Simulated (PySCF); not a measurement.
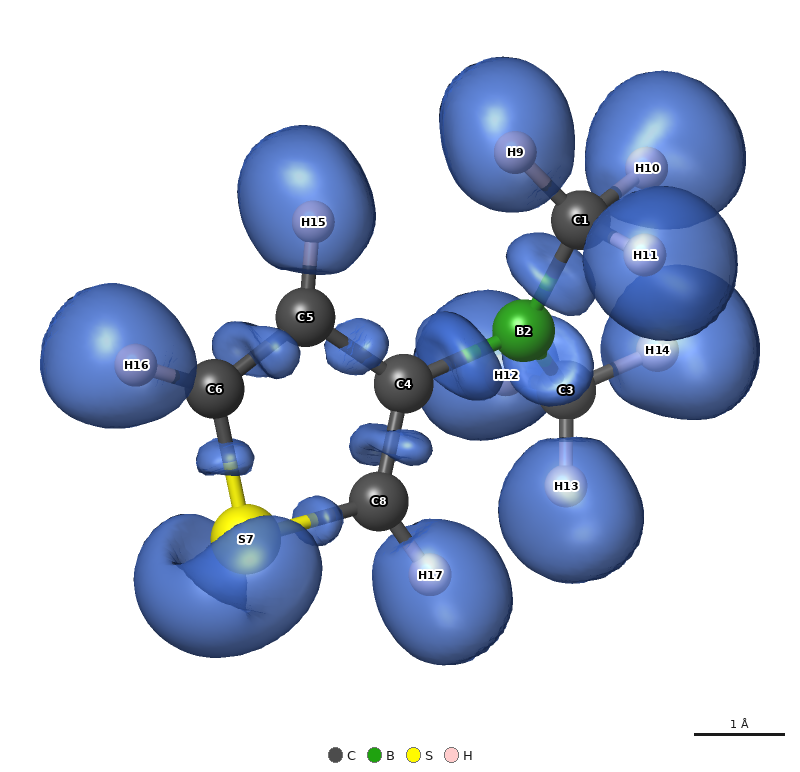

C$_{6}$H$_{9}$BS (SMILES CB(C)c1ccsc1). Isosurface of the ELF at 0.85 (blue), seen at a tilt. Core shells and regions of very low density are left out.

Geometry: GFN2-xTB, MD frame at 250 fs, 400 K.

Method: PySCF 2.14.0, PBE0/pcSseg-1, SCF density, gas phase, non-relativistic.

```xyz
17

C    -1.6141    1.5616   -0.5223
B    -1.2667    0.1457    0.0182
C    -2.2954   -0.9264    0.5563
C     0.2609   -0.2452    0.1880
C     1.3745    0.6420    0.5735
C     2.5843    0.0081    0.6155
S     2.4706   -1.6422    0.0987
C     0.7490   -1.4745   -0.0645
H    -0.9581    2.3731   -0.1343
H    -2.7048    1.8906   -0.2658
H    -1.6923    1.4736   -1.6244
H    -2.2463   -1.0638    1.6221
H    -2.0722   -1.9169    0.2116
H    -3.3661   -0.5818    0.3058
H     1.1279    1.6542    0.8101
H     3.5505    0.4165    0.8099
H     0.3149   -2.3001   -0.4815
```

Identify the bonds, lone pairs and shells in this picture.

Answer. At this value the surface marks out three regions between bonded B–C atoms (shared pairs), three regions between bonded C–C atoms (shared pairs), two regions between bonded C–S atoms (shared pairs), nine regions around hydrogen nuclei and one lobe on S, pointing away from the bonds (lone pairs, which may merge into one lobe).

Values along some short contacts:
C–C (1.35 Å): the ELF peaks at about 0.95 between the atoms; a covalent bond. C–B (1.55 Å): the ELF peaks at about 1 between the atoms; a covalent bond.

The PBE0/pcSseg-1 NMR shielding run behind this (17 atoms in its input) took 51 s on one thread of Arm Neoverse N1, with a peak memory of 0.84 GiB. The host was shared, so the time is rough.
